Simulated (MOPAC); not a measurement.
# PM3 run of C3H5AlF2 (SMILES C=C[CH2][Al]([F])[F])

Aim: the adiabatic ionisation energy of C3H5AlF2 at PM3, from 2 runs. 

Program for the calculation: MOPAC 23.2.5.

9 further runs of the same task are left out: 9 set aside as unsound or not needed.

## 1. The system as given

The species is C3H5AlF2 (11 atoms), meant as a singlet with charge 0. As SMILES, `C=C[CH2][Al]([F])[F]`. All atoms were displaced at random from a relaxed shape. The run starts from this shape.

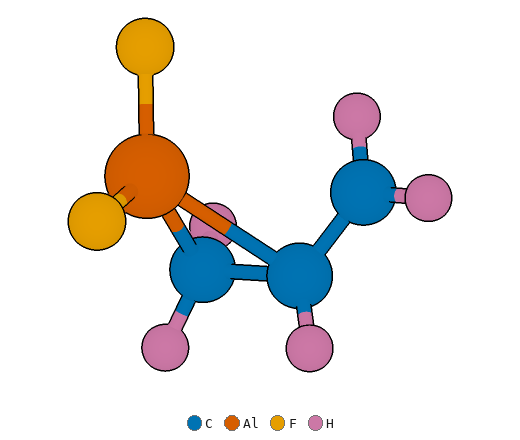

Viewed from a chosen angle; carbon blue, aluminium orange, fluorine amber, hydrogen pink.

## 2. A geometry optimisation at PM3

The input, mol.mop:

```
PM3 CHARGE=0 GRADIENTS EF PRECISE CYCLES=300 DISP GNORM=0.01 THREADS=1 AUX(PRECISION=6)
C3H5AlF2
C=C[CH2][Al]([F])[F]
C     -0.964441    -0.355627    -1.079053
C     -0.199240    -0.923311    -0.145940
C      0.031139    -0.324514     1.210263
Al     0.965166     1.067249     0.208974
F      2.483153     0.889850    -0.352302
F      0.222195     2.502893    -0.018224
H     -1.036341    -0.771458    -2.073990
H     -1.598200     0.508621    -0.880050
H      0.409531    -1.768663    -0.405318
H      0.596854    -0.980085     1.876464
H     -0.843196     0.071426     1.699467
```

Command:

```sh
$ mopac mol.mop
```

mol.out:

```text
MOPAC v23.2.5
PM3 CALCULATION RESULTS
[...]
 *  GNORM      - EXIT WHEN GRADIENT NORM DROPS BELOW 0.010
[...]
           Empirical Formula: C3 H5 Al F2  =    11 atoms
      MOLECULAR POINT GROUP   :   C1
[...]
 CYCLE:     1 TIME:   0.008 TIME LEFT:  2.00D  GRAD.:    80.607 HEAT: -177.5459
[...]
 CYCLE:    57 TIME:   0.000 TIME LEFT:  2.00D  GRAD.:     0.003 HEAT: -185.4759
[...]
     SCF FIELD WAS ACHIEVED
[...]
                              SUM =       -185.47586 KCAL/MOL = FINAL HEAT OF FORMATION
          TOTAL ENERGY            =      -1367.61202 EV
          ELECTRONIC ENERGY       =      -3809.19987 EV
          CORE-CORE REPULSION     =       2441.58785 EV
          COSMO AREA              =        130.98 SQUARE ANGSTROMS
          COSMO VOLUME            =        122.87 CUBIC ANGSTROMS
          GRADIENT NORM           =          0.00319          =       0.00096 PER ATOM
          IONIZATION POTENTIAL    =          9.786259 EV
          HOMO LUMO ENERGIES (EV) =         -9.786 -1.814
          NO. OF FILLED LEVELS    =         17
          MOLECULAR WEIGHT        =        106.0508         POINT GROUP:  C1
[...]
                             CARTESIAN COORDINATES
   1    C       -0.793675411    -0.362957956    -1.107938700
   2    C       -0.268372147    -1.056300651    -0.078972285
   3    C        0.043104601    -0.345816997     1.172503344
   4   Al        0.882191923     1.080778114     0.184872369
   5    F        2.410796651     0.953009836    -0.439429697
   6    F        0.281461417     2.621018173     0.079952850
   7    H       -0.980599230    -0.830076443    -2.073675568
   8    H       -1.247361983     0.630425239    -1.028293646
   9    H        0.019561972    -2.110379378    -0.187841168
  10    H        0.675135204    -0.915155132     1.857642217
  11    H       -0.844103595    -0.014101973     1.724358683
           Empirical Formula: C3 H5 Al F2  =    11 atoms
[...]
              NET ATOMIC CHARGES AND DIPOLE CONTRIBUTIONS
  ATOM NO.   TYPE          CHARGE      No. of ELECS.   s-Pop       p-Pop
    1          C          -0.261595        4.2616     1.18869     3.07291
    2          C          -0.009084        4.0091     1.19091     2.81818
    3          C          -0.408174        4.4082     1.20875     3.19942
    4         Al           0.786161        2.2138     0.57709     1.63675
    5          F          -0.293086        7.2931     1.61281     5.68027
    6          F          -0.294045        7.2940     1.61219     5.68185
    7          H           0.092511        0.9075     0.90749
    8          H           0.112397        0.8876     0.88760
    9          H           0.102484        0.8975     0.89752
   10          H           0.079946        0.9201     0.92005
   11          H           0.092486        0.9075     0.90751
 DIPOLE           X         Y         Z       TOTAL
 POINT-CHG.    -0.751    -1.207     0.211     1.437
 HYBRID        -0.679    -0.880    -0.147     1.121
 SUM           -1.430    -2.087     0.064     2.531
[...]
 * JOB ENDED NORMALLY *
[...]
```

Wall time 0.2 s (1 thread of Arm Neoverse N1, shared host).

The path in brief:

| step | energy from the first frame kept (eV) | largest force (eV/Å) |
| --- | --- | --- |
| 0 | 0.0000 | 1.6988 |
| 3 | -0.1353 | 1.0252 |
| 6 | -0.1972 | 0.9850 |
| 9 | -0.2499 | 0.3080 |
| 12 | -0.2799 | 0.6064 |
| 15 | -0.3104 | 0.4714 |
| 18 | -0.3300 | 0.1775 |
| 21 | -0.3401 | 0.0866 |
| 24 | -0.3420 | 0.0513 |
| 27 | -0.3431 | 0.0467 |
| 30 | -0.3437 | 0.0221 |
| 33 | -0.3438 | 0.0077 |
| 36 | -0.3438 | 0.0050 |
| 39 | -0.3439 | 0.0034 |
| 42 | -0.3439 | 0.0048 |
| 45 | -0.3439 | 0.0027 |
| 48 | -0.3439 | 0.0012 |
| 51 | -0.3439 | 0.0005 |
| 54 | -0.3439 | 0.0007 |
| 56 | -0.3439 | 0.0001 |

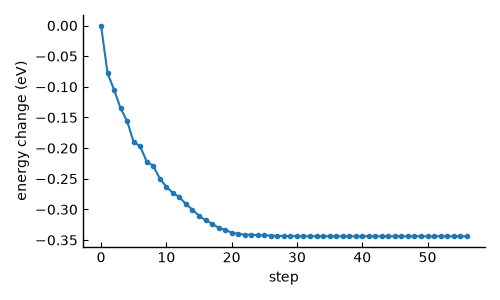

Energy along the run.

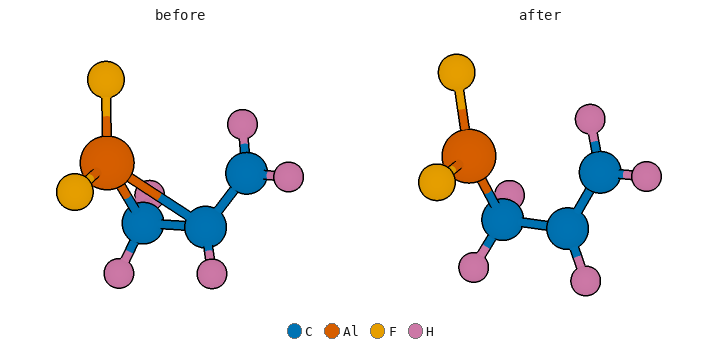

Before and after, at one scale.

After the run. Bond lengths: C1–C2 1.347 Å, C2–C3 1.472 Å, C3–Al4 1.927 Å, Al4–F5 1.656 Å, Al4–F6 1.657 Å, C1–H7 1.089 Å, C1–H8 1.095 Å, C2–H9 1.098 Å, C3–H10 1.092 Å, C3–H11 1.096 Å. Some angles: C1–C2–C3 118.9°, C2–C3–Al4 90.8°, C3–Al4–F5 122.5°, C3–Al4–F6 124.2°, F5–Al4–F6 112.5°, C1–C2–H9 121.4°, C3–C2–H9 119.5°, C2–C1–H7 121.6°, C2–C1–H8 124.9°, C2–C3–H10 113.8°.

## 3. The doublet cation: a structure relaxation at PM3

The input, mol.mop:

```
PM3 GNORM=0.05 CYCLES=300 UHF DOUBLET CHARGE=1 DISP THREADS=1 AUX(PRECISION=6)
C3H5AlF2

C     -0.793675 +1    -0.362958 +1    -1.107939 +1
C     -0.268372 +1    -1.056301 +1    -0.078972 +1
C      0.043105 +1    -0.345817 +1     1.172503 +1
Al     0.882192 +1     1.080778 +1     0.184872 +1
F      2.410797 +1     0.953010 +1    -0.439430 +1
F      0.281461 +1     2.621018 +1     0.079953 +1
H     -0.980599 +1    -0.830076 +1    -2.073676 +1
H     -1.247362 +1     0.630425 +1    -1.028294 +1
H      0.019562 +1    -2.110379 +1    -0.187841 +1
H      0.675135 +1    -0.915155 +1     1.857642 +1
H     -0.844104 +1    -0.014102 +1     1.724359 +1
```

Command:

```sh
$ mopac mol.mop
```

mol.out:

```text
MOPAC v23.2.5
PM3 CALCULATION RESULTS
[...]
 *  GNORM      - EXIT WHEN GRADIENT NORM DROPS BELOW 0.050
[...]
           Empirical Formula: C3 H5 Al F2  =    11 atoms
      MOLECULAR POINT GROUP   :   C1
[...]
 CYCLE:     1 TIME:   0.008 TIME LEFT:  2.00D  GRAD.:   150.155 HEAT:  31.76323
[...]
 CYCLE:    55 TIME:   0.000 TIME LEFT:  2.00D  GRAD.:     0.048 HEAT:  11.35459
[...]
     SCF FIELD WAS ACHIEVED
[...]
                              SUM =         11.35459 KCAL/MOL = FINAL HEAT OF FORMATION
          TOTAL ENERGY            =      -1359.07664 EV
          ELECTRONIC ENERGY       =      -3768.12363 EV
          CORE-CORE REPULSION     =       2409.04699 EV
          COSMO AREA              =        133.42 SQUARE ANGSTROMS
          COSMO VOLUME            =        126.47 CUBIC ANGSTROMS
          GRADIENT NORM           =          0.04830          =       0.01456 PER ATOM
          IONIZATION POTENTIAL    =         15.369036 EV
          ALPHA SOMO LUMO (EV)    =        -15.369 -7.160
          BETA  SOMO LUMO (EV)    =        -17.432 -7.948
          NO. OF ALPHA ELECTRONS  =         17
          NO. OF BETA  ELECTRONS  =         16
          MOLECULAR WEIGHT        =        106.0508         POINT GROUP:  Cs
[...]
                             CARTESIAN COORDINATES
   1    C       -0.785754037    -0.325354560    -1.056017130
   2    C       -0.167504086    -1.025187851    -0.013284390
   3    C       -0.183120624    -0.547436962     1.302364281
   4   Al        0.947671888     1.159986373    -0.092542231
   5    F        2.500671287     0.951636628    -0.511503232
   6    F        0.235798633     2.584768811     0.224898984
   7    H       -0.825802874    -0.740358588    -2.065125577
   8    H       -1.435477060     0.541860053    -0.890698359
   9    H        0.309172566    -1.999317032    -0.226795969
  10    H        0.242657164    -1.134759460     2.118416958
  11    H       -0.793258756     0.305600775     1.621055086
           Empirical Formula: C3 H5 Al F2  =    11 atoms
[...]
              NET ATOMIC CHARGES AND DIPOLE CONTRIBUTIONS
  ATOM NO.   TYPE          CHARGE      No. of ELECS.   s-Pop       p-Pop
    1          C          -0.122781        4.1228     1.20956     2.91322
    2          C          -0.074878        4.0749     1.19669     2.87819
    3          C          -0.122826        4.1228     1.20959     2.91324
    4         Al           1.088356        1.9116     0.52616     1.38548
    5          F          -0.217440        7.2174     1.60682     5.61062
    6          F          -0.225019        7.2250     1.60886     5.61616
    7          H           0.134471        0.8655     0.86553
    8          H           0.123912        0.8761     0.87609
    9          H           0.157814        0.8422     0.84219
   10          H           0.134471        0.8655     0.86553
   11          H           0.123919        0.8761     0.87608
 DIPOLE           X         Y         Z       TOTAL
 POINT-CHG.    -1.530    -2.352     0.171     2.811
 HYBRID        -0.723    -0.767     0.114     1.060
 SUM           -2.253    -3.119     0.285     3.858
[...]
                    (S**2)  =    0.881447
[...]
 * JOB ENDED NORMALLY *
[...]
```

Wall time 0.22 s (1 thread of Arm Neoverse N1, shared host).

Steps, from the record of the run:

| step | energy from the first frame kept (eV) | largest force (eV/Å) |
| --- | --- | --- |
| 0 | 0.0000 | 3.8378 |
| 3 | -0.5115 | 2.0599 |
| 6 | -0.6237 | 1.8336 |
| 9 | -0.7148 | 0.2926 |
| 12 | -0.7909 | 0.5615 |
| 15 | -0.8619 | 0.2684 |
| 18 | -0.8717 | 0.1216 |
| 21 | -0.8793 | 0.0948 |
| 24 | -0.8817 | 0.0535 |
| 27 | -0.8828 | 0.0199 |
| 30 | -0.8831 | 0.0374 |
| 33 | -0.8840 | 0.0301 |
| 36 | -0.8844 | 0.0184 |
| 39 | -0.8847 | 0.0111 |
| 42 | -0.8849 | 0.0098 |
| 45 | -0.8850 | 0.0055 |
| 48 | -0.8850 | 0.0083 |
| 51 | -0.8850 | 0.0013 |
| 54 | -0.8850 | 0.0012 |

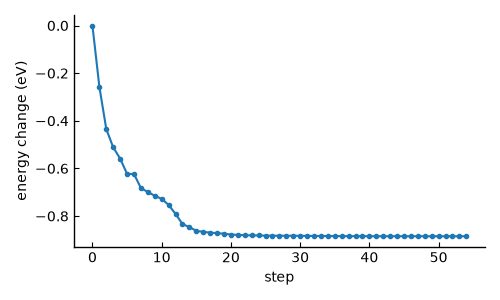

Energy along the run.

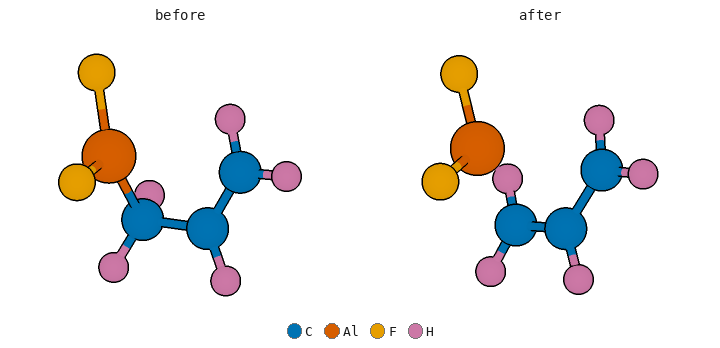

Before and after, at one scale.

After the run. Bond lengths: C1–C2 1.400 Å, C2–C3 1.400 Å, Al4–F5 1.622 Å, Al4–F6 1.624 Å, C1–H7 1.092 Å, C1–H8 1.096 Å, C2–H9 1.105 Å, C3–H10 1.092 Å, C3–H11 1.096 Å. Angles: C1–C2–C3 121.6°, F5–Al4–F6 125.7°, C1–C2–H9 119.2°, C3–C2–H9 119.2°, C2–C1–H7 121.0°, C2–C1–H8 123.0°, C2–C3–H10 121.0°, C2–C3–H11 123.0°, H7–C1–H8 114.7°, H10–C3–H11 114.7°.

## 4. What came out

At PM3:

| quantity | value |
| --- | --- |
| run 1, PM3: total energy at the end | -50.25881 Eh |
| run 1, PM3: dipole moment | 2.53 D |
| run 1, PM3: HOMO energy | -9.79 eV |
| run 1, PM3: LUMO energy | -1.81 eV |
| run 1, PM3: HOMO–LUMO gap | 7.97 eV |
| run 1, PM3: heat of formation | -185.5 kcal/mol |
| doublet cation: total energy at the end | -49.94515 Eh |
| doublet cation: HOMO energy (over α and β) | -15.37 eV |
| doublet cation: LUMO energy (over α and β) | -7.95 eV |
| doublet cation: heat of formation | 11.4 kcal/mol |
| doublet cation: ⟨S²⟩ | 0.881 |
| adiabatic ionisation energy (to the doublet cation, no zero-point term) | 8.535 eV |

In words: The adiabatic ionisation energy (to the doublet cation, no zero-point term) is 8.54 eV (197 kcal/mol). The second species lost a bond as it relaxed, so this leads to another structure. The optimisation (run 1, PM3) took 56 steps and changed the energy by -0.344 eV. ⟨S²⟩ (doublet cation) is 0.88 where a pure doublet has 0.75: the reference is spin-contaminated. The optimisation (doublet cation) took 54 steps and changed the energy by -0.885 eV.
